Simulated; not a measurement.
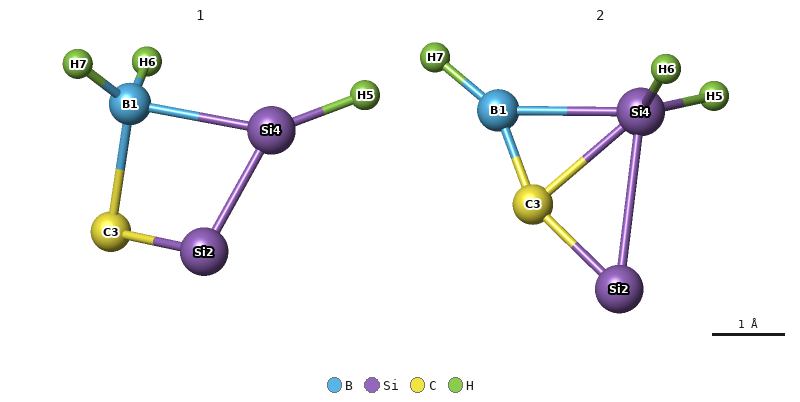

Two geometries of CH$_{3}$BSi$_{2}$, drawn at one scale. One is the start of a relaxation, the other its converged end. A ball-and-stick model, seen face on.

These are results of an electronic-structure code, RKS PBE-D4/def2-SVP, not measurements. Set-up: force threshold 0.03 eV/Å; at most 250 steps.

Which geometry has the lower energy?

Answer. Structure 2 is the relaxed one. The largest move after the best rigid fit is that of H6, 2.99 Å. By element the largest moves are H 2.99 Å, C 0.76 Å, B 0.58 Å, Si 0.57 Å. Some distances before and after: B1–H6 1.150 → 3.051 Å, Si4–H6 2.412 → 1.499 Å, C3–Si4 2.830 → 1.989 Å, B1–Si2 2.366 → 3.119 Å. New bonds form, among them: Si4–H6 (2.41 → 1.50 Å). Bonds break, among them: B1–H6 (1.15 → 3.05 Å). Bond angles that change, for instance: B1–C3–Si2 80.5° → 155.3°, C3–Si2–Si4 99.8° → 52.2°, Si2–Si4–H5 139.4° → 108.3°. The energy falls by 453.6 kJ/mol in 23 accepted moves (24 points after the start). Largest force component: 5.7 eV/Å at the start, 0.011 eV/Å at the end. The line search rejected the trial step at point 23 of the run, counted from 0. The run took 34 s on 2 threads of Arm Neoverse V1, with other jobs on the host.
